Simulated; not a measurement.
# Vibrational modes of WTe₂

A single layer of WTe₂ with a hexagonal cell, 3.6 Å from its lowest to its highest nuclei, a = 3.495 Å in the plane. The arrows show how the atoms move in one of the vibrations at the zone centre; half a period later all arrows turn round. Modes computed with PBEsol by linear response (a plane-wave cutoff of 420 eV and 9 × 9 × 1 k-points).

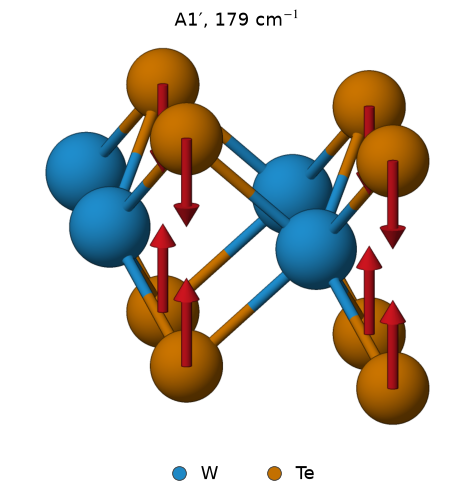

The A1′ mode at 179 cm⁻¹: only Te atoms move.

Run time: 44 s on 4 threads of Arm Neoverse V2, shared host (DFPT phonons, PBEsol, Te2W, 3 atoms, k-mesh 9×9×1, cutoff 420 eV).
